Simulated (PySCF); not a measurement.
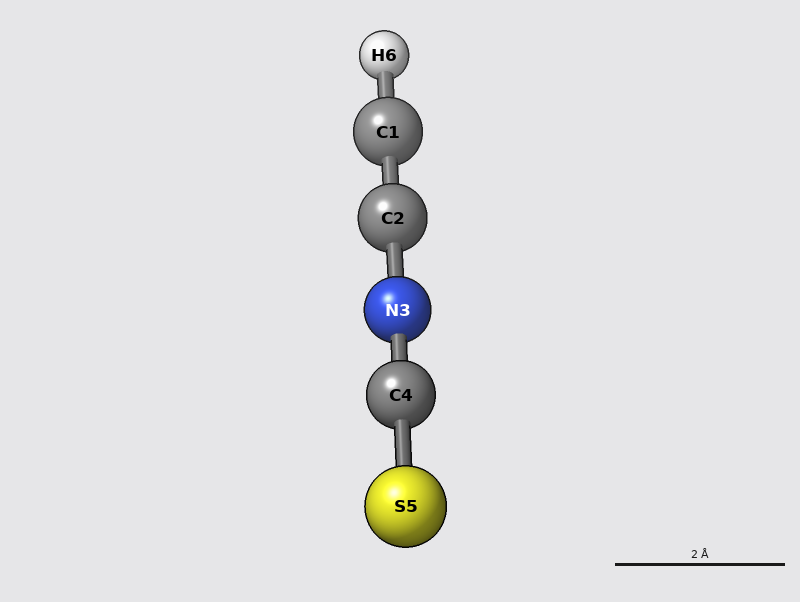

Atoms carry their numbers in the input. The computed structure is the end point of a PBE0-D3(BJ)/def2-SVP optimisation. No frequency run is at hand to confirm it as a minimum.

Give the bond lengths.

| bond | length (Å) | order |
| --- | --- | --- |
| C1–C2 | 1.216 | triple |
| C1–H6 | 1.073 | single |
| C2–N3 | 1.292 | single |
| N3–C4 | 1.194 | double |
| C4–S5 | 1.569 | double |

The PBE0-D3(BJ)/def2-SVP geometry optimisation behind this (6 atoms in its input) needed 22 s on one thread of Intel Xeon Platinum 8488C, with a peak memory of 0.34 GiB. The host was shared with other jobs, which can slow a run.
